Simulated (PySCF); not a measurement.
# C3H3BO3: core binding energies at several levels of theory

Aim: compute the core binding energies of C3H3BO3 (`O=CC#CB(O)O`) at several levels, and see how far they spread and what each costs.

The runs use PySCF 2.14.0, with density-fitted response routines of our own; the level of theory stands in each step. All values are computed, except where a source is named. Atoms count from 0, in the outputs and in this text.

## Step 1: The starting structure

10 atoms, charge 0, multiplicity 1; geometry from: GFN2-xTB. The atoms were then displaced at random by about 0.01 Å, so the start is not that level's minimum.

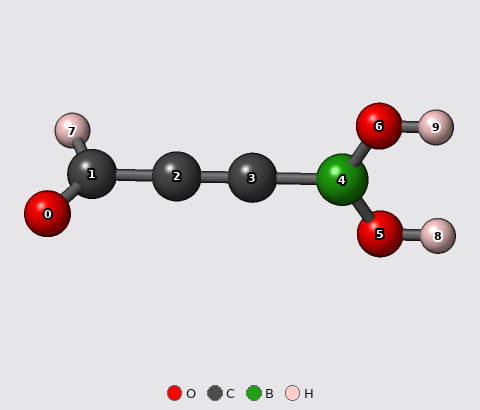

As it starts; oxygen red, carbon dark grey, boron green, hydrogen pink, atoms numbered.

## Step 2: Optimising the geometry at PBE0-D3(BJ)/def2-SVP

The job: settings as JSON, then the geometry in Å.

```
{"job": {"xc": "PBE0", "basis": "def2-SVP", "d3": "d3bj", "grid": 1, "shake": 0.01, "kind": "geom"}, "charge": 0, "multiplicity": 1}
O     -3.518240    -0.990460    -0.388610
C     -2.739690    -0.404780    -1.086760
C     -1.371850    -0.211470    -0.797290
C     -0.144160    -0.029390    -0.559900
B      1.310580     0.181830    -0.269720
O      2.166590    -0.772310    -0.659280
O      1.665280     1.330780     0.372450
H     -2.997550     0.050490    -2.067750
H      3.099610    -0.644360    -0.453630
H      2.579880     1.468730     0.578430
```

Run with:

```console
$ OMP_NUM_THREADS=1 python probes_run.py task.json out
```

The driver reads the jobs from task.json and runs them one after another.

The log of the run:

```text
step   0  E = -365.99460680  max force = 0.100700
step   1  E = -365.99918121  max force = 0.011276
step   2  E = -366.00000360  max force = 0.009480
step   3  E = -366.00077955  max force = 0.008651
step   4  E = -366.00079866  max force = 0.007339
step   5  E = -366.00121776  max force = 0.002571
step   6  E = -366.00124054  max force = 0.000930
step   7  E = -366.00125045  max force = 0.000986
step   8  E = -366.00125240  max force = 0.001455
step   9  E = -366.00125782  max force = 0.000763
step  10  E = -366.00126403  max force = 0.000524
step  11  E = -366.00126849  max force = 0.001177
step  12  E = -366.00127750  max force = 0.001117
step  13  E = -366.00128591  max force = 0.000443
optimisation converged
```

It took 52 s on 1 thread of Arm Neoverse V2, shared host; peak memory 0.44 GiB.

The steps of the relaxation:

| step | energy from step 0 (eV) | largest force component (eV/Å) |
| --- | --- | --- |
| 0 | 0.0000 | 5.1782 |
| 1 | -0.1245 | 0.5798 |
| 2 | -0.1469 | 0.4875 |
| 3 | -0.1680 | 0.4449 |
| 4 | -0.1685 | 0.3774 |
| 5 | -0.1799 | 0.1322 |
| 6 | -0.1805 | 0.0478 |
| 7 | -0.1808 | 0.0507 |
| 8 | -0.1808 | 0.0748 |
| 9 | -0.1810 | 0.0392 |
| 10 | -0.1812 | 0.0269 |
| 11 | -0.1813 | 0.0605 |
| 12 | -0.1815 | 0.0574 |
| 13 | -0.1817 | 0.0228 |

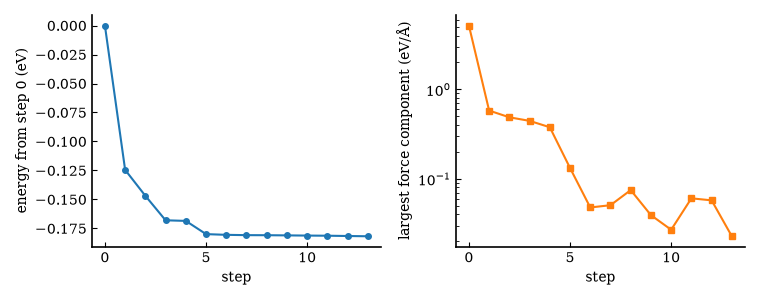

Energy and largest force along the relaxation.

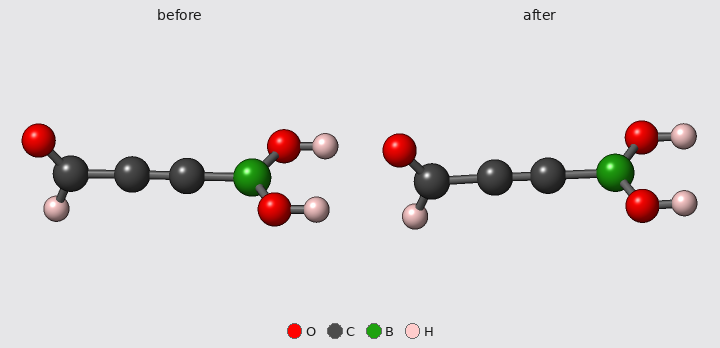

The geometry before (left) and after (right).

Close pairs (by a distance rule), those that changed most:

| bond | before (Å) | after (Å) | change (Å) |
| --- | --- | --- | --- |
| C3–B4 | 1.498 | 1.544 | +0.046 |
| C2–C3 | 1.264 | 1.220 | -0.044 |
| C1–C2 | 1.411 | 1.446 | +0.034 |
| B4–O5 | 1.340 | 1.357 | +0.017 |
| O6–H9 | 0.948 | 0.962 | +0.014 |
| O0–C1 | 1.199 | 1.205 | +0.006 |
| C1–H7 | 1.112 | 1.118 | +0.006 |
| B4–O6 | 1.363 | 1.357 | -0.006 |

The end geometry stands in the next job.

| at the end point | value |
| --- | --- |
| point group (found at 0.08 Å tolerance) | Cs |
| rotational constants (GHz, main isotopes) | 8.562, 1.008, 0.933 |
| dipole moment (D) | 5.49 |

## Step 3: X-ray photoelectron lines: SCAN, X2C

The job: settings as JSON, then the geometry in Å.

```
{"job": {"kind": "xps"}, "charge": 0, "multiplicity": 1}
O     -3.432353    -1.288461    -0.565556
C     -2.676745    -0.627500    -1.231830
C     -1.317809    -0.312441    -0.852561
C     -0.165158    -0.031051    -0.569784
B      1.295234     0.300882    -0.193144
O      2.248142    -0.575585    -0.598913
O      1.507506     1.441231     0.511841
H     -2.982561    -0.201304    -2.219019
H      3.149947    -0.353592    -0.349193
H      2.424200     1.626628     0.735922
```

Method: delta-SCF UKS SCAN, pcX-2 on the ionised atom, pcseg-1 elsewhere, spin-free X2C.

The log of the run:

```text
ground state, core basis on atom 0 (O), 144 functions
  cycle   1  E = -366.45109799  |g| = 1.15e+00
  cycle   2  E = -365.40411943  |g| = 2.52e+00
  cycle   3  E = -366.63158028  |g| = 5.57e-01
  cycle   4  E = -366.69687885  |g| = 1.39e-01
  cycle   5  E = -366.69607363  |g| = 1.35e-01
  cycle   6  E = -366.70078080  |g| = 3.77e-02
  cycle   7  E = -366.70111195  |g| = 9.74e-03
  cycle   8  E = -366.70113500  |g| = 3.48e-03
  cycle   9  E = -366.70113869  |g| = 6.47e-04
  cycle  10  E = -366.70113876  |g| = 1.32e-04
  E(ground) = -366.71599372 Eh
hole in O 1s of atom 0
  cycle   1  E = -346.08923016  |g| = 2.22e+00
  cycle   2  E = -343.93023069  |g| = 2.57e+00
  cycle   3  E = -345.75306314  |g| = 1.38e+00
  cycle   4  E = -346.71236138  |g| = 6.81e-01
  cycle   5  E = -346.83298263  |g| = 4.31e-01
  cycle   6  E = -346.90579237  |g| = 2.08e-01
  cycle   7  E = -346.92747342  |g| = 7.35e-02
  cycle   8  E = -346.93094838  |g| = 1.09e-02
  cycle   9  E = -346.93100947  |g| = 3.72e-03
  cycle  10  E = -346.93101884  |g| = 1.67e-03
  cycle  11  E = -346.93102349  |g| = 8.14e-04
  cycle  12  E = -346.93102469  |g| = 5.58e-04
  cycle  13  E = -346.93102574  |g| = 3.16e-04
  E(ion) = -346.94685115 Eh   <S^2> = 0.7725   hole on atom = 1.000   binding energy = 537.946 eV
ground state, core basis on atom 1 (C), 144 functions
  cycle   1  E = -366.67715410  |g| = 8.47e-02
  cycle   2  E = -366.67210374  |g| = 1.70e-01
  cycle   3  E = -366.67775775  |g| = 3.04e-02
  cycle   4  E = -366.67794305  |g| = 6.06e-03
  cycle   5  E = -366.67794957  |g| = 3.62e-03
  cycle   6  E = -366.67795110  |g| = 6.18e-04
  cycle   7  E = -366.67795132  |g| = 1.49e-04
  E(ground) = -366.69463160 Eh
hole in C 1s of atom 1
  cycle   1  E = -355.31866053  |g| = 1.50e+00
  cycle   2  E = -352.37629026  |g| = 2.48e+00
  cycle   3  E = -354.74018759  |g| = 1.40e+00
  cycle   4  E = -355.68264295  |g| = 6.47e-01
  cycle   5  E = -355.72247174  |g| = 5.28e-01
  cycle   6  E = -355.84909638  |g| = 2.03e-01
  cycle   7  E = -355.86835181  |g| = 8.09e-02
  cycle   8  E = -355.87108861  |g| = 3.23e-02
  cycle   9  E = -355.87159422  |g| = 1.15e-02
  cycle  10  E = -355.87170996  |g| = 4.51e-03
  cycle  11  E = -355.87176676  |g| = 4.03e-03
  cycle  12  E = -355.87182037  |g| = 3.90e-03
  cycle  13  E = -355.87188505  |g| = 3.74e-03
  cycle  14  E = -355.87193258  |g| = 3.22e-03
  cycle  15  E = -355.87203031  |g| = 2.67e-03
  cycle  16  E = -355.87205332  |g| = 1.91e-03
  cycle  17  E = -355.87209528  |g| = 2.01e-03
  cycle  18  E = -355.87209634  |g| = 1.06e-03
  cycle  19  E = -355.87209718  |g| = 1.09e-03
  cycle  20  E = -355.87209555  |g| = 8.63e-04
  cycle  21  E = -355.87209818  |g| = 4.54e-04
  E(ion) = -355.88733633 Eh   <S^2> = 0.8518   hole on atom = 1.000   binding energy = 294.081 eV
ground state, core basis on atom 2 (C), 144 functions
  cycle   1  E = -366.67724768  |g| = 6.13e-02
  cycle   2  E = -366.67653836  |g| = 5.87e-02
  cycle   3  E = -366.67634026  |g| = 6.33e-02
  cycle   4  E = -366.67737974  |g| = 9.91e-03
  cycle   5  E = -366.67740638  |g| = 3.04e-03
  cycle   6  E = -366.67740735  |g| = 8.06e-04
  cycle   7  E = -366.67740705  |g| = 1.81e-04
  E(ground) = -366.69529498 Eh
hole in C 1s of atom 2
  cycle   1  E = -355.40878874  |g| = 1.51e+00
  cycle   2  E = -352.11440225  |g| = 2.69e+00
  cycle   3  E = -355.61337106  |g| = 9.21e-01
  cycle   4  E = -355.81945655  |g| = 6.00e-01
  cycle   5  E = -355.90827743  |g| = 4.08e-01
  cycle   6  E = -355.98118607  |g| = 9.13e-02
  cycle   7  E = -355.98424804  |g| = 4.39e-02
  cycle   8  E = -355.98507106  |g| = 2.15e-02
  cycle   9  E = -355.98551753  |g| = 9.66e-03
  cycle  10  E = -355.98573430  |g| = 6.14e-03
  cycle  11  E = -355.98586034  |g| = 2.60e-03
  cycle  12  E = -355.98587392  |g| = 1.27e-03
  cycle  13  E = -355.98587594  |g| = 1.48e-03
  cycle  14  E = -355.98587752  |g| = 5.27e-04
  cycle  15  E = -355.98587821  |g| = 2.84e-04
  E(ion) = -356.00189203 Eh   <S^2> = 0.8630   hole on atom = 1.000   binding energy = 290.982 eV
ground state, core basis on atom 3 (C), 144 functions
  cycle   1  E = -366.67624450  |g| = 6.27e-02
  cycle   2  E = -366.67475358  |g| = 8.07e-02
  cycle   3  E = -366.67556263  |g| = 5.72e-02
  cycle   4  E = -366.67644723  |g| = 8.02e-03
  cycle   5  E = -366.67646423  |g| = 3.35e-03
  cycle   6  E = -366.67646556  |g| = 5.25e-04
  cycle   7  E = -366.67646528  |g| = 1.86e-04
  E(ground) = -366.69411982 Eh
hole in C 1s of atom 3
  cycle   1  E = -355.41495732  |g| = 1.51e+00
  cycle   2  E = -351.79783142  |g| = 2.72e+00
  cycle   3  E = -354.78680814  |g| = 1.39e+00
  cycle   4  E = -355.91475586  |g| = 4.13e-01
  cycle   5  E = -355.90656356  |g| = 4.53e-01
  cycle   6  E = -355.98207122  |g| = 1.50e-01
  cycle   7  E = -355.99130465  |g| = 5.70e-02
  cycle   8  E = -355.99297108  |g| = 1.15e-02
  cycle   9  E = -355.99326549  |g| = 7.99e-03
  cycle  10  E = -355.99341495  |g| = 7.04e-03
  cycle  11  E = -355.99349597  |g| = 3.23e-03
  cycle  12  E = -355.99351416  |g| = 1.66e-03
  cycle  13  E = -355.99351926  |g| = 1.10e-03
  cycle  14  E = -355.99352142  |g| = 8.78e-04
  cycle  15  E = -355.99352113  |g| = 4.62e-04
  E(ion) = -356.00895734 Eh   <S^2> = 0.8867   hole on atom = 1.000   binding energy = 290.758 eV
ground state, core basis on atom 4 (B), 144 functions
  cycle   1  E = -366.67041108  |g| = 5.88e-02
  cycle   2  E = -366.66866468  |g| = 9.03e-02
  cycle   3  E = -366.67024171  |g| = 4.53e-02
  cycle   4  E = -366.67076570  |g| = 1.47e-02
  cycle   5  E = -366.67080993  |g| = 3.49e-03
  cycle   6  E = -366.67081061  |g| = 1.18e-03
  cycle   7  E = -366.67081138  |g| = 3.04e-04
  E(ground) = -366.68855598 Eh
hole in B 1s of atom 4
  cycle   1  E = -358.99169158  |g| = 1.18e+00
  cycle   2  E = -355.93681531  |g| = 2.31e+00
  cycle   3  E = -358.55065793  |g| = 1.18e+00
  cycle   4  E = -359.33185761  |g| = 3.07e-01
  cycle   5  E = -359.35120561  |g| = 2.38e-01
  cycle   6  E = -359.37524287  |g| = 1.24e-01
  cycle   7  E = -359.38175531  |g| = 3.42e-02
  cycle   8  E = -359.38227212  |g| = 1.80e-02
  cycle   9  E = -359.38243285  |g| = 4.65e-03
  cycle  10  E = -359.38245030  |g| = 2.02e-03
  cycle  11  E = -359.38245592  |g| = 1.50e-03
  cycle  12  E = -359.38246045  |g| = 1.08e-03
  cycle  13  E = -359.38246158  |g| = 8.12e-04
  cycle  14  E = -359.38246256  |g| = 6.59e-04
  cycle  15  E = -359.38246268  |g| = 2.46e-04
  E(ion) = -359.40045245 Eh   <S^2> = 0.7790   hole on atom = 1.000   binding energy = 198.319 eV
ground state, core basis on atom 5 (O), 144 functions
  cycle   1  E = -366.70113757  |g| = 1.00e-01
  cycle   2  E = -366.70024502  |g| = 8.24e-02
  cycle   3  E = -366.70069732  |g| = 6.29e-02
  cycle   4  E = -366.70133034  |g| = 2.08e-02
  cycle   5  E = -366.70144280  |g| = 2.79e-03
  cycle   6  E = -366.70144408  |g| = 7.54e-04
  cycle   7  E = -366.70144419  |g| = 2.09e-04
  E(ground) = -366.71567590 Eh
hole in O 1s of atom 5
  cycle   1  E = -346.05800377  |g| = 2.22e+00
  cycle   2  E = -342.98402128  |g| = 2.76e+00
  cycle   3  E = -345.48123521  |g| = 1.51e+00
  cycle   4  E = -346.63369385  |g| = 6.92e-01
  cycle   5  E = -346.80155683  |g| = 3.26e-01
  cycle   6  E = -346.82776110  |g| = 2.64e-01
  cycle   7  E = -346.86237746  |g| = 5.55e-02
  cycle   8  E = -346.86382519  |g| = 1.73e-02
  cycle   9  E = -346.86392398  |g| = 8.28e-03
  cycle  10  E = -346.86395110  |g| = 2.64e-03
  cycle  11  E = -346.86395471  |g| = 1.14e-03
  cycle  12  E = -346.86395433  |g| = 3.22e-04
  E(ion) = -346.87915619 Eh   <S^2> = 0.7611   hole on atom = 1.000   binding energy = 539.779 eV
```

Wall time 28 s (1 thread of Arm Neoverse V2, shared host); peak memory 0.46 GiB.

Binding energies by hole, beside the orbital energy of the ground state; the difference holds orbital relaxation and, for a density functional, its self-interaction error:

| hole | stands for | environment | ΔSCF (eV) | −ε (eV) | ⟨S²⟩ |
| --- | --- | --- | --- | --- | --- |
| O1s on O0 | O0 | aldehyde oxygen | 537.95 | 516.9 | 0.773 |
| C1s on C1 | C1 | aldehyde carbonyl carbon | 294.08 (doubtful) | 276.7 | 0.852 |
| C1s on C2 | C2 | alkyne carbon | 290.98 (doubtful) | 274.3 | 0.863 |
| C1s on C3 | C3 | alkyne carbon | 290.76 (doubtful) | 274.1 | 0.887 |
| B1s on B4 | B4 | boron bonded to C, 2 O | 198.32 | 182.0 | 0.779 |
| O1s on O5 | O5, O6 | oxygen bonded to B, H | 539.78 | 517.7 | 0.761 |

Each hole run stands for the others of its class of like atoms.

Doubtful: the ion did not converge, its hole moved, or its ⟨S²⟩ is well above 0.75.

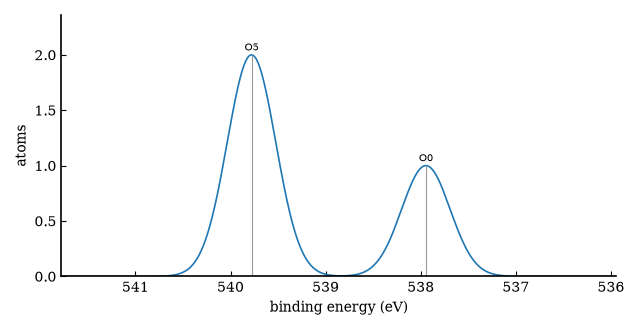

The O1s photoelectron lines, weighted by the number of atoms. Lines are broadened to a width of 0.60 eV (Gaussian).

## Step 4: Core holes by ΔSCF: B3LYP, X2C

Settings changed since step 3:

```diff
@@ -1,2 +1,2 @@
-{"job": {"kind": "xps"}, "charge": 0, "multiplicity": 1}
+{"job": {"kind": "xps", "xc": "B3LYP"}, "charge": 0, "multiplicity": 1}
 O     -3.432353    -1.288461    -0.565556
```

Method: delta-SCF UKS B3LYP, pcX-2 on the ionised atom, pcseg-1 elsewhere, spin-free X2C.

The log of the run:

```text
ground state, core basis on atom 0 (O), 144 functions
  cycle   1  E = -366.61003276  |g| = 1.18e+00
  cycle   2  E = -365.79914294  |g| = 2.34e+00
  cycle   3  E = -366.84012386  |g| = 3.93e-01
  cycle   4  E = -366.87025448  |g| = 1.16e-01
  cycle   5  E = -366.87227291  |g| = 3.44e-02
  cycle   6  E = -366.87248652  |g| = 1.92e-02
  cycle   7  E = -366.87257270  |g| = 5.35e-03
  cycle   8  E = -366.87257780  |g| = 1.48e-03
  cycle   9  E = -366.87257878  |g| = 3.19e-04
  E(ground) = -366.87287287 Eh
hole in O 1s of atom 0
  cycle   1  E = -346.27210388  |g| = 2.23e+00
  cycle   2  E = -345.37528991  |g| = 2.39e+00
  cycle   3  E = -346.80511693  |g| = 7.27e-01
  cycle   4  E = -346.83316292  |g| = 6.64e-01
  cycle   5  E = -347.09923656  |g| = 1.28e-01
  cycle   6  E = -347.10592423  |g| = 6.41e-02
  cycle   7  E = -347.10807083  |g| = 1.21e-02
  cycle   8  E = -347.10813756  |g| = 2.85e-03
  cycle   9  E = -347.10814459  |g| = 1.06e-03
  cycle  10  E = -347.10814530  |g| = 6.46e-04
  cycle  11  E = -347.10814674  |g| = 2.98e-04
  E(ion) = -347.10844993 Eh   <S^2> = 0.7614   hole on atom = 1.000   binding energy = 537.817 eV
ground state, core basis on atom 1 (C), 144 functions
  cycle   1  E = -366.84917675  |g| = 6.89e-02
  cycle   2  E = -366.84674790  |g| = 1.25e-01
  cycle   3  E = -366.84969849  |g| = 1.74e-02
  cycle   4  E = -366.84974728  |g| = 7.16e-03
  cycle   5  E = -366.84975771  |g| = 2.46e-03
  cycle   6  E = -366.84976006  |g| = 2.14e-04
  E(ground) = -366.84979080 Eh
hole in C 1s of atom 1
  cycle   1  E = -355.49391374  |g| = 1.50e+00
  cycle   2  E = -352.84044940  |g| = 2.38e+00
  cycle   3  E = -355.34839144  |g| = 1.12e+00
  cycle   4  E = -355.91927436  |g| = 5.30e-01
  cycle   5  E = -355.99318406  |g| = 2.95e-01
  cycle   6  E = -356.02281514  |g| = 1.63e-01
  cycle   7  E = -356.03552698  |g| = 4.64e-02
  cycle   8  E = -356.03646449  |g| = 1.67e-02
  cycle   9  E = -356.03658067  |g| = 5.16e-03
  cycle  10  E = -356.03661050  |g| = 2.40e-03
  cycle  11  E = -356.03662737  |g| = 1.58e-03
  cycle  12  E = -356.03664842  |g| = 1.03e-03
  cycle  13  E = -356.03666205  |g| = 7.32e-04
  cycle  14  E = -356.03666960  |g| = 7.64e-04
  cycle  15  E = -356.03667318  |g| = 2.87e-04
  E(ion) = -356.03669935 Eh   <S^2> = 0.7772   hole on atom = 1.000   binding energy = 294.239 eV
ground state, core basis on atom 2 (C), 144 functions
  cycle   1  E = -366.84920360  |g| = 4.60e-02
  cycle   2  E = -366.84902531  |g| = 3.48e-02
  cycle   3  E = -366.84904483  |g| = 3.28e-02
  cycle   4  E = -366.84929103  |g| = 8.36e-03
  cycle   5  E = -366.84930911  |g| = 1.26e-03
  cycle   6  E = -366.84930967  |g| = 4.22e-04
  E(ground) = -366.84939573 Eh
hole in C 1s of atom 2
  cycle   1  E = -355.58496709  |g| = 1.52e+00
  cycle   2  E = -354.46017632  |g| = 2.13e+00
  cycle   3  E = -355.92170191  |g| = 7.44e-01
  cycle   4  E = -356.09450717  |g| = 3.72e-01
  cycle   5  E = -356.14294451  |g| = 1.32e-01
  cycle   6  E = -356.14946568  |g| = 4.26e-02
  cycle   7  E = -356.15038883  |g| = 1.16e-02
  cycle   8  E = -356.15047564  |g| = 5.31e-03
  cycle   9  E = -356.15052278  |g| = 3.05e-03
  cycle  10  E = -356.15055440  |g| = 1.29e-03
  cycle  11  E = -356.15056050  |g| = 3.76e-04
  E(ion) = -356.15067694 Eh   <S^2> = 0.7857   hole on atom = 1.000   binding energy = 291.127 eV
ground state, core basis on atom 3 (C), 144 functions
  cycle   1  E = -366.84830308  |g| = 4.79e-02
  cycle   2  E = -366.84740624  |g| = 6.44e-02
  cycle   3  E = -366.84823879  |g| = 2.98e-02
  cycle   4  E = -366.84846703  |g| = 9.12e-04
  cycle   5  E = -366.84846764  |g| = 3.84e-04
  E(ground) = -366.84861982 Eh
hole in C 1s of atom 3
  cycle   1  E = -355.59129462  |g| = 1.51e+00
  cycle   2  E = -353.25538636  |g| = 2.37e+00
  cycle   3  E = -355.64596125  |g| = 1.04e+00
  cycle   4  E = -356.11583943  |g| = 3.29e-01
  cycle   5  E = -356.12837117  |g| = 2.62e-01
  cycle   6  E = -356.15639394  |g| = 6.45e-02
  cycle   7  E = -356.15830967  |g| = 2.29e-02
  cycle   8  E = -356.15859108  |g| = 5.87e-03
  cycle   9  E = -356.15865027  |g| = 3.71e-03
  cycle  10  E = -356.15867421  |g| = 2.65e-03
  cycle  11  E = -356.15869441  |g| = 1.38e-03
  cycle  12  E = -356.15869834  |g| = 2.31e-04
  E(ion) = -356.15888808 Eh   <S^2> = 0.7916   hole on atom = 1.000   binding energy = 290.882 eV
ground state, core basis on atom 4 (B), 144 functions
  cycle   1  E = -366.84461490  |g| = 3.74e-02
  cycle   2  E = -366.84461656  |g| = 2.26e-02
  cycle   3  E = -366.84467959  |g| = 1.43e-02
  cycle   4  E = -366.84470786  |g| = 7.81e-03
  cycle   5  E = -366.84472388  |g| = 1.68e-03
  cycle   6  E = -366.84472462  |g| = 1.85e-04
  E(ground) = -366.84492642 Eh
hole in B 1s of atom 4
  cycle   1  E = -359.14846078  |g| = 1.18e+00
  cycle   2  E = -356.46215124  |g| = 2.18e+00
  cycle   3  E = -358.90680253  |g| = 1.08e+00
  cycle   4  E = -359.49956360  |g| = 2.78e-01
  cycle   5  E = -359.52915026  |g| = 1.61e-01
  cycle   6  E = -359.53926030  |g| = 9.49e-02
  cycle   7  E = -359.54303473  |g| = 2.68e-02
  cycle   8  E = -359.54334500  |g| = 9.97e-03
  cycle   9  E = -359.54339330  |g| = 2.89e-03
  cycle  10  E = -359.54339848  |g| = 6.75e-04
  cycle  11  E = -359.54339840  |g| = 2.16e-04
  E(ion) = -359.54363456 Eh   <S^2> = 0.7603   hole on atom = 1.000   binding energy = 198.678 eV
ground state, core basis on atom 5 (O), 144 functions
  cycle   1  E = -366.87269307  |g| = 6.82e-02
  cycle   2  E = -366.87242936  |g| = 4.51e-02
  cycle   3  E = -366.87244234  |g| = 4.25e-02
  cycle   4  E = -366.87278438  |g| = 1.10e-02
  cycle   5  E = -366.87281360  |g| = 1.15e-03
  cycle   6  E = -366.87281350  |g| = 2.24e-04
  E(ground) = -366.87308936 Eh
hole in O 1s of atom 5
  cycle   1  E = -346.24324581  |g| = 2.23e+00
  cycle   2  E = -343.52209917  |g| = 2.68e+00
  cycle   3  E = -346.00269643  |g| = 1.38e+00
  cycle   4  E = -346.89611187  |g| = 5.72e-01
  cycle   5  E = -347.00770799  |g| = 2.48e-01
  cycle   6  E = -347.02703163  |g| = 1.82e-01
  cycle   7  E = -347.04209801  |g| = 3.67e-02
  cycle   8  E = -347.04274505  |g| = 8.36e-03
  cycle   9  E = -347.04276754  |g| = 4.27e-03
  cycle  10  E = -347.04277425  |g| = 1.06e-03
  cycle  11  E = -347.04277535  |g| = 4.27e-04
  E(ion) = -347.04308853 Eh   <S^2> = 0.7564   hole on atom = 1.000   binding energy = 539.602 eV
```

Run time: 34 s. Hardware: 1 thread of Arm Neoverse V2, shared host; peak memory 0.55 GiB.

Binding energies by hole, beside the orbital energy of the ground state; the difference holds orbital relaxation and, for a density functional, its self-interaction error:

| hole | stands for | environment | ΔSCF (eV) | −ε (eV) | ⟨S²⟩ |
| --- | --- | --- | --- | --- | --- |
| O1s on O0 | O0 | aldehyde oxygen | 537.82 | 521.2 | 0.761 |
| C1s on C1 | C1 | aldehyde carbonyl carbon | 294.24 | 280.1 | 0.777 |
| C1s on C2 | C2 | alkyne carbon | 291.13 | 277.6 | 0.786 |
| C1s on C3 | C3 | alkyne carbon | 290.88 | 277.4 | 0.792 |
| B1s on B4 | B4 | boron bonded to C, 2 O | 198.68 | 185.7 | 0.760 |
| O1s on O5 | O5, O6 | oxygen bonded to B, H | 539.60 | 522.0 | 0.756 |

Each hole run stands for the others of its class of like atoms.

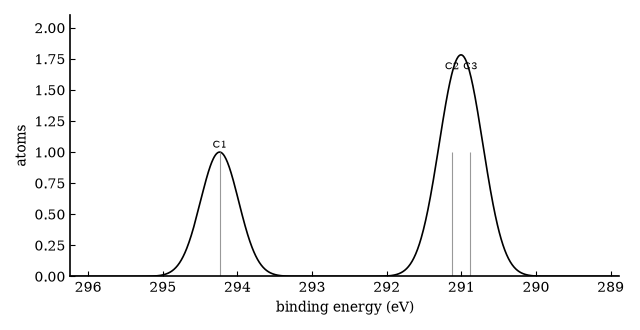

The C1s photoelectron lines, weighted by the number of atoms. Lines are broadened to a width of 0.60 eV (Gaussian).

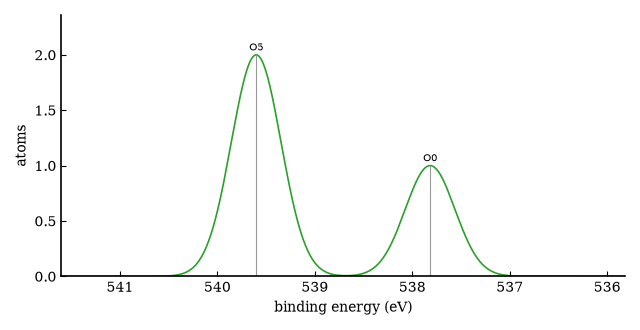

The O1s photoelectron lines, weighted by the number of atoms. Lines are broadened to a width of 0.60 eV (Gaussian).

(Continued in part 2 of 4.)
